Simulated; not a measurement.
# Be3GaSb3: one candidate of a structure search, part 2 of 4

The task: take a trial cell of Be3GaSb3 to zero force and stress.

DFT PBE, scalar-relativistic, plane waves, PAW. Earlier steps stand in the parts before.

## Step 3: A loose first relaxation

File input.yaml:

```yaml
crystal:
  lattice:
    - [6.15103915, 0.0, 0.0]
    - [-3.07551958, 5.32695616, 0.0]
    - [0.0, 0.0, 3.85158745]
  atoms:
    - { symbol: Be, position: [0.5, 0.0, 0.0] }
    - { symbol: Be, position: [0.0, 0.5, 0.0] }
    - { symbol: Be, position: [0.5, 0.5, 0.0] }
    - { symbol: Ga, position: [0.0, 0.0, 0.0] }
    - { symbol: Sb, position: [0.33333333, 0.66666667, 0.0] }
    - { symbol: Sb, position: [0.66666667, 0.33333333, 0.0] }
    - { symbol: Sb, position: [0.0, 0.0, 0.5] }
basis:
  ecutwfc: 420
kpoints:
  mp_grid: { grid: [3, 3, 4] }
hamiltonian:
  xc: pbe
scf:
  occupations: { method: gaussian, width: 0.1 }
  lower_state_search: "off"
output:
  forces: true
  stress: true
  eigenvalues: true
relax:
  adjacent_minimum: "off"
  f_tol: 0.04
  max_steps: 70
  cell: { stress_tol: 0.4 }
```

Run with:

```sh
> dft run input.yaml --threads 1 --pin off --max-ram 2048MiB --backend cpu --events-out ev --progress --plain --runs-dir out
```

Log:

```text
Warning: RAYON_NUM_THREADS=1 ignored (pool sized by the plan → 1); use --threads N
Engine: dft, x86_64-unknown-linux-gnu
Pseudopotentials: kind: paw
Pseudopotential: Be, paw, valence charge 2, recommended cutoff 420 eV (normal), Be.paw
Pseudopotential: Ga, paw, valence charge 13, recommended cutoff 420 eV (normal), Ga.paw
Pseudopotential: Sb, paw, valence charge 15, recommended cutoff 420 eV (normal), Sb.paw
Functional definition: PBE
  parameter kappa = 0.804
  parameter beta = 0.06672455060314922
  exchange = pbe_x(kappa = kappa, mu = beta*pi^2/3)
  correlation = pbe_c(beta = beta)
Crystal: 7 atoms, lattice volume = 126.202 Å³
Basis set: ecut = 420 eV, 2467 PW (Γ), exchange–correlation on 90×90×54 points (8 copies of the dense FFT grid, shifted against one another)
Bands: 39, of which v1, the nominal top of the filled ones, is band 32 counted from 1 (31 counted from 0)
Symmetry: 24 space group operations
Space group: P6/mmm (ITA 191), of the structure as read, at distance tolerance 5.0e-5 Å
k-points: 9 of 36
Non-local potential: Be, projectors of the file, l = 0: 2, l = 1: 2, l = 2: 1
Non-local potential: Ga, projectors of the file, l = 0: 2, l = 1: 2, l = 2: 3, l = 3: 1
Non-local potential: Sb, projectors of the file, l = 0: 2, l = 1: 2, l = 2: 2, l = 3: 2
PAW form: soft (Blöchl's): semilocal exchange-correlation on the pseudo side does not see the compensation charge
PAW one-centre angular grid: Be, 110 points (default); XC on 64 Gauss nodes
PAW one-centre angular grid: Ga, 590 points (default); XC on 64 Gauss nodes
PAW one-centre angular grid: Sb, 590 points (default); XC on 64 Gauss nodes
Initial density: superposition of atomic densities (neutral atoms: chi_scale 0, normalization atom), corrected by the library's trained network
Initial wavefunctions: pseudopotential atomic-orbital guess
Functional: x = pbe(κ = 0.804, μ = 0.2195149727645171), c = pbe(β = 0.06672455060314922)
SCF iter   1: F=—  HF=-23488.070253 eV  |F-HF|=—  |Δ(HF+E_count)|=         —  Δρ=6.60e-3  dr2=4.96e-2  ethr=1.77e-3  ⟨swp⟩=10.0  Hψ=1872  notcnv=0
preconditioner: auto → Resta (q_TF=auto, 2.436 Å⁻¹)  ε∞=3.7  [insulator: Δε(μ)=0.101 eV  Ē_g=11.750 eV  σ=0.100 eV  W_gap=0.51  n_scr=32 (ndim 8)  ℏωp=19.3 eV  f_vac=0.000  D(μ)=2.95/eV (n_scr^D=26)  ε∞_Penn≈3.7]
SCF iter   2: F=—  HF=-23488.064067 eV  |F-HF|=—  |Δ(HF+E_count)|=   6.19e-3  Δρ=3.41e-3  dr2=1.19e-2  ethr=7.74e-5  ⟨swp⟩=2.0  Hψ=462  notcnv=0  defer=1
preconditioner: auto → Kerker (q_TF=auto, 2.436 Å⁻¹)  [metal: Δε(μ)=0.084 eV  Ē_g=11.759 eV  σ=0.100 eV  W_gap=0.44  n_scr=32 (ndim 8)  ℏωp=19.3 eV  f_vac=0.000  D(μ)=3.15/eV (n_scr^D=26)]
SCF iter   3: F=—  HF=-23488.062725 eV  |F-HF|=—  |Δ(HF+E_count)|=   1.34e-3  Δρ=5.96e-4  dr2=7.41e-4  ethr=1.86e-5  ⟨swp⟩=2.0  Hψ=438  notcnv=0  defer=1
SCF iter   4: F=—  HF=-23488.062868 eV  |F-HF|=—  |Δ(HF+E_count)|=   1.43e-4  Δρ=3.45e-4  dr2=2.45e-4  ethr=1.16e-6  ⟨swp⟩=2.0  Hψ=486  notcnv=0  defer=1
SCF iter   5: F=—  HF=-23488.062847 eV  |F-HF|=—  |Δ(HF+E_count)|=   2.07e-5  Δρ=1.90e-4  dr2=5.60e-5  ethr=3.84e-7  ⟨swp⟩=2.0  Hψ=487  notcnv=0  defer=1
SCF iter   6: F=—  HF=-23488.062802 eV  |F-HF|=—  |Δ(HF+E_count)|=   4.55e-5  Δρ=7.05e-5  dr2=9.11e-6  ethr=8.75e-8  ⟨swp⟩=2.0  Hψ=491  notcnv=0  defer=1
SCF iter   7: F=—  HF=-23488.062806 eV  |F-HF|=—  |Δ(HF+E_count)|=   4.48e-6  Δρ=1.69e-5  dr2=4.15e-7  ethr=1.42e-8  ⟨swp⟩=2.0  Hψ=445  notcnv=0  defer=1
SCF iter   8: F=-23488.062806 eV  HF=-23488.062806 eV  |F-HF|=8.33e-9  |Δ(HF+E_count)|=   1.12e-7  Δρ=6.50e-6  dr2=5.63e-8  ethr=1.56e-10  ⟨swp⟩=10.4  Hψ=1643  notcnv=0
SCF 1 converged in 8 iterations: F = -23488.062806 eV  dr2 = 5.63e-8
relax step   1: F+E_penalty+E_count = -23488.06280608 eV  Δ(F+E_penalty+E_count) = +0.000e0 eV  max|allowed force component| = 1.004e-16 eV/Å  Δτ_max = 0.0000 Å  P = +84.974 GPa  Ω = 126.202 Å³  (8 SCF iters, dr2 threshold 1.00e-7 eV, accepted)
Crystal: 7 atoms, lattice volume = 144.050 Å³
Basis set: ecut = 420 eV, 2809 PW (Γ), exchange–correlation on 90×90×54 points (8 copies of the dense FFT grid, shifted against one another)
Initial density: handed on by an earlier stage of this run
Initial wavefunctions: those handed on with the density
iter 1 solved again at ethr=4.40e-4 eV; its pass at ethr=3.10e-3 eV (dr2=2.82e-1 eV) is discarded
SCF iter   1: F=—  HF=-23495.689426 eV  |F-HF|=—  |Δ(HF+E_count)|=         —  Δρ=1.05e-2  dr2=2.84e-1  ethr=4.40e-4  ⟨swp⟩=1.0  Hψ=2060  notcnv=0
preconditioner: auto → LDOS  [metal: Δε(μ)=0.038 eV  Ē_g=11.321 eV  σ=0.100 eV  W_gap=0.21  n_scr=32 (ndim 8)  ℏωp=18.0 eV  f_vac=0.023  D(μ)=4.49/eV (n_scr^D=32)  β→1.0]
SCF iter   2: F=—  HF=-23495.598253 eV  |F-HF|=—  |Δ(HF+E_count)|=   9.12e-2  Δρ=3.45e-3  dr2=2.10e-2  ethr=4.40e-4  ⟨swp⟩=2.0  Hψ=522  notcnv=0
preconditioner: auto → Kerker (q_TF=auto, 2.383 Å⁻¹)  [metal: Δε(μ)=0.028 eV  Ē_g=11.288 eV  σ=0.100 eV  W_gap=0.16  n_scr=32 (ndim 8)  ℏωp=18.0 eV  f_vac=0.004  D(μ)=4.62/eV (n_scr^D=32)  β→0.5]
SCF iter   3: F=—  HF=-23495.602532 eV  |F-HF|=—  |Δ(HF+E_count)|=   4.28e-3  Δρ=1.66e-3  dr2=3.16e-3  ethr=3.28e-5  ⟨swp⟩=2.0  Hψ=546  notcnv=0
SCF iter   4: F=—  HF=-23495.603558 eV  |F-HF|=—  |Δ(HF+E_count)|=   1.03e-3  Δρ=1.03e-3  dr2=1.47e-3  ethr=4.94e-6  ⟨swp⟩=3.0  Hψ=632  notcnv=0
SCF iter   5: F=—  HF=-23495.602987 eV  |F-HF|=—  |Δ(HF+E_count)|=   5.72e-4  Δρ=2.28e-4  dr2=9.01e-5  ethr=2.30e-6  ⟨swp⟩=2.2  Hψ=496  notcnv=0
SCF iter   6: F=—  HF=-23495.603127 eV  |F-HF|=—  |Δ(HF+E_count)|=   1.41e-4  Δρ=7.74e-5  dr2=9.97e-6  ethr=1.41e-7  ⟨swp⟩=2.0  Hψ=426  notcnv=0
SCF iter   7: F=-23495.603140 eV  HF=-23495.603139 eV  |F-HF|=4.42e-7  |Δ(HF+E_count)|=   1.22e-5  Δρ=1.68e-5  dr2=5.71e-7  ethr=1.09e-9  ⟨swp⟩=8.7  Hψ=1848  notcnv=0
SCF 2 converged in 7 iterations: F = -23495.603140 eV  dr2 = 5.71e-7
relax step   2: F+E_penalty+E_count = -23495.60313989 eV  Δ(F+E_penalty+E_count) = -7.540e0 eV  max|allowed force component| = 1.084e-16 eV/Å  Δτ_max = 0.0000 Å  P = +53.726 GPa  Ω = 144.050 Å³  energy of the carried Pulay correction = -7.445e-3 eV  (7 SCF iters, dr2 threshold 7.00e-7 eV, accepted)
Crystal: 7 atoms, lattice volume = 163.779 Å³
Basis set: ecut = 420 eV, 3195 PW (Γ), exchange–correlation on 90×90×54 points (8 copies of the dense FFT grid, shifted against one another)
iter 1 solved again at ethr=9.81e-4 eV; its pass at ethr=3.10e-3 eV (dr2=6.28e-1 eV) is discarded
SCF iter   1: F=—  HF=-23501.080047 eV  |F-HF|=—  |Δ(HF+E_count)|=         —  Δρ=1.16e-2  dr2=6.27e-1  ethr=9.81e-4  ⟨swp⟩=1.0  Hψ=2070  notcnv=0
preconditioner: auto → LDOS  [insulator: Δε(μ)=0.123 eV  Ē_g=10.927 eV  σ=0.100 eV  W_gap=0.57  n_scr=32 (ndim 8)  ℏωp=16.9 eV  f_vac=0.039  D(μ)=1.52/eV (n_scr^D=6)  ε∞_Penn≈3.4  β→1.0]
SCF iter   2: F=—  HF=-23500.955474 eV  |F-HF|=—  |Δ(HF+E_count)|=   1.25e-1  Δρ=6.00e-3  dr2=1.97e-1  ethr=9.79e-4  ⟨swp⟩=3.9  Hψ=582  notcnv=0
preconditioner: auto → Kerker (q_TF=auto, 2.333 Å⁻¹)  [metal: Δε(μ)=0.038 eV  Ē_g=10.691 eV  σ=0.100 eV  W_gap=0.21  n_scr=32 (ndim 8)  ℏωp=16.9 eV  f_vac=0.010  D(μ)=5.78/eV (n_scr^D=44)  β→0.5]
SCF iter   3: F=—  HF=-23500.917775 eV  |F-HF|=—  |Δ(HF+E_count)|=   3.77e-2  Δρ=2.57e-3  dr2=1.94e-2  ethr=3.07e-4  ⟨swp⟩=2.0  Hψ=533  notcnv=0  defer=12
SCF iter   4: F=—  HF=-23500.916831 eV  |F-HF|=—  |Δ(HF+E_count)|=   9.44e-4  Δρ=6.68e-4  dr2=2.81e-3  ethr=3.03e-5  ⟨swp⟩=2.0  Hψ=387  notcnv=0  defer=12
SCF iter   5: F=—  HF=-23500.916668 eV  |F-HF|=—  |Δ(HF+E_count)|=   1.63e-4  Δρ=4.52e-4  dr2=8.85e-4  ethr=4.39e-6  ⟨swp⟩=2.1  Hψ=424  notcnv=0  defer=12
SCF iter   6: F=—  HF=-23500.916566 eV  |F-HF|=—  |Δ(HF+E_count)|=   1.02e-4  Δρ=2.75e-4  dr2=5.45e-4  ethr=1.38e-6  ⟨swp⟩=2.1  Hψ=417  notcnv=0  defer=12
SCF iter   7: F=—  HF=-23500.916850 eV  |F-HF|=—  |Δ(HF+E_count)|=   2.84e-4  Δρ=1.11e-4  dr2=9.49e-5  ethr=8.52e-7  ⟨swp⟩=1.0  Hψ=339  notcnv=0  defer=11
SCF iter   8: F=—  HF=-23500.916846 eV  |F-HF|=—  |Δ(HF+E_count)|=   4.11e-6  Δρ=2.99e-5  dr2=5.87e-6  ethr=1.48e-7  ⟨swp⟩=2.0  Hψ=367  notcnv=0  defer=11
SCF iter   9: F=-23500.916846 eV  HF=-23500.916846 eV  |F-HF|=1.49e-7  |Δ(HF+E_count)|=   6.29e-8  Δρ=1.00e-5  dr2=3.14e-7  ethr=1.09e-9  ⟨swp⟩=10.7  Hψ=1967  notcnv=0
SCF 3 converged in 9 iterations: F = -23500.916846 eV  dr2 = 3.14e-7
relax step   3: F+E_penalty+E_count = -23500.91684574 eV  Δ(F+E_penalty+E_count) = -5.314e0 eV  max|allowed force component| = 2.743e-17 eV/Å  Δτ_max = 0.0000 Å  P = +33.818 GPa  Ω = 163.779 Å³  energy of the carried Pulay correction = -1.446e-2 eV  (9 SCF iters, dr2 threshold 7.00e-7 eV, accepted)
[... from here on, the SCF cycles and remarks between the steps are left out ...]
relax step   4: F+E_penalty+E_count = -23504.53665512 eV  Δ(F+E_penalty+E_count) = -3.620e0 eV  max|allowed force component| = 7.798e-17 eV/Å  Δτ_max = 0.0000 Å  P = +18.797 GPa  Ω = 186.116 Å³  energy of the carried Pulay correction = -2.147e-2 eV  (7 SCF iters, dr2 threshold 7.00e-7 eV, accepted)
relax step   5: F+E_penalty+E_count = -23506.37497559 eV  Δ(F+E_penalty+E_count) = -1.838e0 eV  max|allowed force component| = 2.412e-17 eV/Å  Δτ_max = 0.0000 Å  P = +7.033 GPa  Ω = 209.461 Å³  energy of the carried Pulay correction = -2.787e-2 eV  (7 SCF iters, dr2 threshold 7.00e-7 eV, accepted)
relax step   6: F+E_penalty+E_count = -23506.72312677 eV  Δ(F+E_penalty+E_count) = -3.482e-1 eV  max|allowed force component| = 4.395e-17 eV/Å  Δτ_max = 0.0000 Å  P = -0.286 GPa  Ω = 226.383 Å³  energy of the carried Pulay correction = -3.196e-2 eV  (7 SCF iters, dr2 threshold 7.00e-7 eV, accepted)
relax step   7: F+E_penalty+E_count = -23506.72397807 eV  Δ(F+E_penalty+E_count) = -8.513e-4 eV  max|allowed force component| = 2.743e-17 eV/Å  Δτ_max = 0.0000 Å  P = +0.014 GPa  Ω = 225.669 Å³  energy of the carried Pulay correction = -3.179e-2 eV  (5 SCF iters, dr2 threshold 4.09e-7 eV, accepted)
relax step   8: F+E_penalty+E_count = -23507.66560518 eV  Δ(F+E_penalty+E_count) = -9.416e-1 eV  max|allowed force component| = 2.743e-17 eV/Å  Δτ_max = 0.0000 Å  P = +6.197 GPa  Ω = 225.669 Å³  stress off target by 6.25e0 GPa  SCF on the basis re-selected at this cell (its energy is not comparable with the rows above)  (9 SCF iters)
relax step   9: F+E_penalty+E_count = -23508.09109337 eV  Δ(F+E_penalty+E_count) = -4.255e-1 eV  max|allowed force component| = 2.280e-17 eV/Å  Δτ_max = 0.0000 Å  P = +3.322 GPa  Ω = 240.309 Å³  energy of the carried Pulay correction = -2.429e-3 eV  (6 SCF iters, dr2 threshold 7.00e-7 eV, accepted)
relax step  10: F+E_penalty+E_count = -23508.31143029 eV  Δ(F+E_penalty+E_count) = -2.203e-1 eV  max|allowed force component| = 6.939e-18 eV/Å  Δτ_max = 0.0000 Å  P = +0.571 GPa  Ω = 259.698 Å³  energy of the carried Pulay correction = -7.349e-3 eV  (6 SCF iters, dr2 threshold 7.00e-7 eV, accepted)
relax step  11: F+E_penalty+E_count = -23508.31894821 eV  Δ(F+E_penalty+E_count) = -7.518e-3 eV  max|allowed force component| = 1.388e-17 eV/Å  Δτ_max = 0.0000 Å  P = +0.067 GPa  Ω = 264.138 Å³  energy of the carried Pulay correction = -8.613e-3 eV  (5 SCF iters, dr2 threshold 7.00e-7 eV, accepted)
Basis set: ecut = 420 eV, 5195 PW (Γ), exchange–correlation on 108×108×72 points (8 copies of the dense FFT grid, shifted against one another)
iter 1 solved again at ethr=5.76e-7 eV; its pass at ethr=3.10e-3 eV (dr2=3.69e-4 eV) is discarded
SCF iter   1: F=—  HF=-23508.298326 eV  |F-HF|=—  |Δ(HF+E_count)|=         —  Δρ=5.24e-4  dr2=3.51e-5  ethr=5.76e-7  ⟨swp⟩=3.0  Hψ=2396  notcnv=0
preconditioner: auto → LDOS  [metal: Δε(μ)=0.057 eV  Ē_g=6.182 eV  σ=0.100 eV  W_gap=0.31  n_scr=44 (ndim 8)  ℏωp=11.2 eV  f_vac=0.119  D(μ)=4.91/eV (n_scr^D=26)  β→1.0]
SCF iter   2: F=—  HF=-23508.324309 eV  |F-HF|=—  |Δ(HF+E_count)|=   2.60e-2  Δρ=4.13e-5  dr2=1.37e-5  ethr=5.49e-8  ⟨swp⟩=3.0  Hψ=547  notcnv=0
SCF iter   3: F=—  HF=-23508.324283 eV  |F-HF|=—  |Δ(HF+E_count)|=   2.58e-5  Δρ=2.60e-5  dr2=2.24e-6  ethr=2.13e-8  ⟨swp⟩=2.0  Hψ=505  notcnv=0
SCF iter   4: F=—  HF=-23508.324370 eV  |F-HF|=—  |Δ(HF+E_count)|=   8.65e-5  Δρ=1.70e-5  dr2=9.30e-7  ethr=3.50e-9  ⟨swp⟩=2.0  Hψ=504  notcnv=0
SCF iter   5: F=—  HF=-23508.324370 eV  |F-HF|=—  |Δ(HF+E_count)|=   4.98e-8  Δρ=5.44e-6  dr2=9.33e-8  ethr=1.45e-9  ⟨swp⟩=2.0  Hψ=504  notcnv=0
SCF iter   6: F=—  HF=-23508.324370 eV  |F-HF|=—  |Δ(HF+E_count)|=   5.03e-7  Δρ=1.45e-6  dr2=5.22e-9  ethr=1.46e-10  ⟨swp⟩=2.0  Hψ=505  notcnv=0
SCF iter   7: F=-23508.324370 eV  HF=-23508.324370 eV  |F-HF|=1.97e-9  |Δ(HF+E_count)|=   1.41e-8  Δρ=4.61e-7  dr2=9.53e-10  ethr=7.00e-12  ⟨swp⟩=6.2  Hψ=1269  notcnv=0
SCF 12 converged in 7 iterations: F = -23508.324370 eV  dr2 = 9.53e-10
relax step  12: F+E_penalty+E_count = -23508.32437042 eV  Δ(F+E_penalty+E_count) = -5.422e-3 eV  max|allowed force component| = 4.626e-17 eV/Å  Δτ_max = 0.0000 Å  P = +0.055 GPa  Ω = 264.138 Å³  stress off target by 1.01e-1 GPa  SCF on the basis re-selected at this cell (its energy is not comparable with the rows above)  (7 SCF iters)
basis re-selected at this cell: Δ(F+E_penalty+E_count) = -5.422e-3 eV, ΔP = -0.011 GPa vs the last step (what re-selecting the basis moved, of the pressure what is left beyond the Pulay correction that the steps carried, after the strain that the cell walked since its last selection, with what the two solves' SCF thresholds leave and, on support functions, any second-order correction that the steps lacked; it is no measure of the basis error at this ecutwfc). The dense FFT grid was sized anew with the basis: this SCF ran on 54×54×36 points, the steps before it on 50×50×32, so part of this shift can come from that change (see relax.cell in the input reference). This SCF's stress stands 1.01e-1 GPa from its target on what of the cell is left free (relax.cell.stress_tol is 4.00e-1 GPa) and its largest allowed force component is 4.63e-17 eV/Å (relax.f_tol is 4.00e-2 eV/Å): within both
SCF converged after 7 iterations
Free energy (F): -23508.324370 eV
Harris-Foulkes:  -23508.324370 eV  (|F-HF|=1.97e-9)
Internal energy: -23508.299920 eV  (E = F + TS)
E sigma→0 (E₀):  -23508.312145 eV
Entropy (-TS):   -0.024451 eV (-3.493 meV/atom)
Fermi energy:    2.505147 eV
--- Per-component energies (eV) ---
  E_band       = -942.442539
  E_kinetic    = 782.038661
  E_local      = -9682.990420  (includes V_loc(G=0)·N_el)
  E_nonlocal   = 1528.390373
  E_hartree    = 4363.678699
  E_xc         = -533.024977
  E_vxc        = -394.646587  (∫ρ·V_xc dr)
  E_paw        = -15895.238925  (= ΣΔE_a)
  E_vpaw       = -1902.593552  (= ΣTr[D̂ρ^β])
  E_aug_tail   = -0.000118  (compensation charges beyond the density's cutoff)
  E_ewald      = -4071.153214
  E_smearing   = -0.024451  (= −TS)
  E_closure    = 0.000000  (closes the sum)
  Σ components = -23508.324370   (vs F -23508.324370, Δ=0.00e0)
--- Forces (eV/Å), atoms counted from 1 ---
  atom   1  Be    -0.00000000    -0.00000000     0.00000000
  atom   2  Be    -0.00000000     0.00000000     0.00000000
  atom   3  Be     0.00000000     0.00000000     0.00000000
  atom   4  Ga     0.00000000     0.00000000     0.00000000
  atom   5  Sb     0.00000000     0.00000000    -0.00000000
  atom   6  Sb    -0.00000000    -0.00000000     0.00000000
  atom   7  Sb    -0.00000000    -0.00000000     0.00000000
  max |Σ_I F_I| component: 4.47e-30 eV/Å
--- Stress (GPa, compression-positive) ---
        0.032763      -0.000000       0.000000
       -0.000000       0.032763      -0.000000
        0.000000      -0.000000       0.100760
  P = ⅓ Tr σ = 0.0554 GPa (0.554 kbar)
--- Band table (eV; the first three rows and the last of 9) ---
  k-point 0: bands = ["-26.1762", "-26.0397", "-26.0397", "-25.8738", "-25.8738", "-25.6864", "-25.6864", "-25.6832", "-25.6832", "-25.6538", "-25.6523", "-25.6299", "-25.6299", "-25.6291", "-25.6291", "-13.0855", "-12.9334", "-12.9334", "-12.9056", "-12.9056", "-7.2283", "-6.7366", "-6.5196", "-1.3621", "-1.3621", "-0.7620", "-0.3932", "-0.3932", "0.0067", "1.3105", "1.3105", "1.6240", "3.0284", "4.5494", "4.8346", "4.8346", "5.2347", "5.2347", "5.8169"]
  k-point 1: bands = ["-26.1702", "-26.0393", "-26.0393", "-25.8738", "-25.8738", "-25.6864", "-25.6864", "-25.6832", "-25.6832", "-25.6536", "-25.6520", "-25.6299", "-25.6299", "-25.6292", "-25.6292", "-13.0829", "-12.9386", "-12.9386", "-12.9056", "-12.9056", "-7.0212", "-6.6465", "-6.4847", "-3.1231", "-1.2934", "-1.2934", "-0.2751", "-0.2751", "1.0243", "1.5761", "1.5761", "2.4879", "3.3070", "4.0919", "4.0919", "4.6050", "4.6050", "4.8835", "5.8739"]
  k-point 2: bands = ["-26.1643", "-26.0388", "-26.0388", "-25.8738", "-25.8738", "-25.6864", "-25.6864", "-25.6832", "-25.6832", "-25.6533", "-25.6518", "-25.6300", "-25.6300", "-25.6292", "-25.6292", "-13.0804", "-12.9438", "-12.9438", "-12.9057", "-12.9057", "-6.8194", "-6.4489", "-6.4056", "-4.3560", "-1.2202", "-1.2202", "-0.1552", "-0.1552", "0.5778", "2.0609", "2.1906", "2.1906", "2.9543", "2.9543", "4.1333", "4.1333", "5.0160", "5.9337", "6.2683"]
  k-point 8: bands = ["-26.1643", "-26.0388", "-26.0388", "-25.8738", "-25.8738", "-25.6855", "-25.6848", "-25.6848", "-25.6840", "-25.6525", "-25.6525", "-25.6300", "-25.6296", "-25.6296", "-25.6292", "-13.0804", "-12.9438", "-12.9438", "-12.9057", "-12.9057", "-6.6346", "-6.6346", "-6.4031", "-4.4436", "-1.2904", "-0.7209", "-0.7209", "0.3197", "0.9308", "0.9308", "2.4660", "2.4660", "3.4262", "3.4262", "3.9898", "4.1181", "4.7050", "4.7050", "6.1779"]
--- Relaxed structure (10 steps of the walk, 10 accepted, 2 SCFs on fresh bases) ---
  F+E_penalty+E_count = -23508.32437042 eV   max|allowed force component| = 4.626e-17 eV/Å   (the final SCF, on the basis selected at the relaxed cell)
  cell:  # Å, volume = 264.1380 Å³
    - [7.847856807026027, 3.683086998463293e-9, -2.999898204876698e-26]
    - [-3.9239284067026596, 6.796443358305625, -5.535746985918015e-17]
    - [-1.4788511258796127e-33, -4.0025509832550414e-17, 4.952199999561519]
  atoms:
    - { symbol: Be, position: [0.5000000000000001, 1.0339757656912846e-25, 2.0637875367067322e-38] }
    - { symbol: Be, position: [-1.6457855165936576e-35, 0.5000000000000001, 1.5407439555097887e-33] }
    - { symbol: Be, position: [0.5, 0.5, 7.703719777548943e-34] }
    - { symbol: Ga, position: [2.618594409744277e-35, 2.08748717143898e-35, 2.0637155332970016e-38] }
    - { symbol: Sb, position: [0.33333333333333337, 0.6666666666666666, 1.5407439555097887e-33] }
    - { symbol: Sb, position: [0.6666666666666667, 0.3333333333333334, -7.703719777548943e-34] }
    - { symbol: Sb, position: [0.0, 3.851859888774472e-34, 0.5] }
```

It took 41 s on 1 thread of Intel Xeon Platinum 8488C (Sapphire Rapids), shared host; peak memory 0.58 GiB.

The steps of the relaxation:

```csv
step,E - E(step 1) (eV/cell),largest force component (eV/Å),pressure (GPa),volume (Å³)
1,0.0000,0.0000,84.97,126.20
2,-7.5403,0.0000,53.73,144.05
3,-12.8540,0.0000,33.82,163.78
4,-16.4738,0.0000,18.80,186.12
5,-18.3122,0.0000,7.03,209.46
6,-18.6603,0.0000,-0.29,226.38
7,-18.6612,0.0000,0.01,225.67
8,-19.6028,0.0000,6.20,225.67
9,-20.0283,0.0000,3.32,240.31
10,-20.2486,0.0000,0.57,259.70
11,-20.2561,0.0000,0.07,264.14
12,-20.2616,0.0000,0.06,264.14
```

Step 1 is the start. Steps 8, 12 each repeat the geometry before them on a plane-wave basis chosen anew, so the energy can jump there without any move.

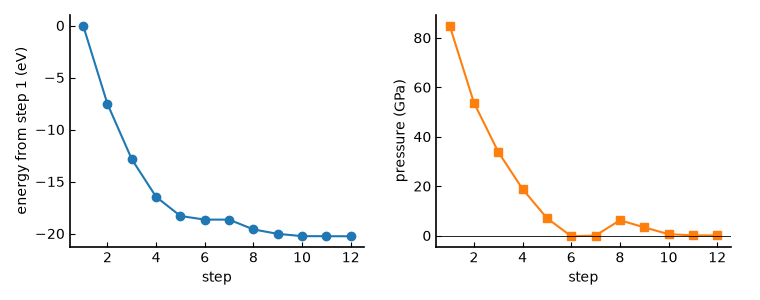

Energy and pressure along the relaxation.

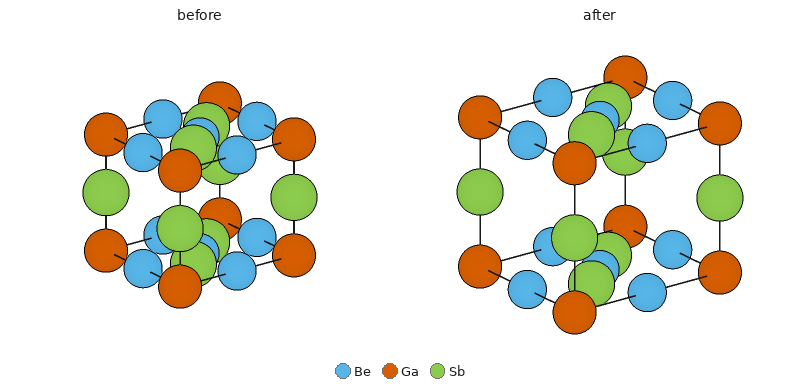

The structure before (left) and after (right) the relaxation, drawn at the same scale.

|  | before | after | change |
| --- | --- | --- | --- |
| a (Å) | 6.151 | 7.848 | +27.6 % |
| b (Å) | 6.151 | 7.848 | +27.6 % |
| c (Å) | 3.852 | 4.952 | +28.6 % |
| volume (Å³/atom) | 18.03 | 37.73 | +109.3 % |
| shortest distance (Å) | 1.776 | 2.265 | +27.6 % |
| space group (0.01 Å) | P6/mmm | P6/mmm | same |

Forces and stress were held to the start's 24 operations: a distortion of lower symmetry was not tested.

(Part 2 of 4 ends here.)
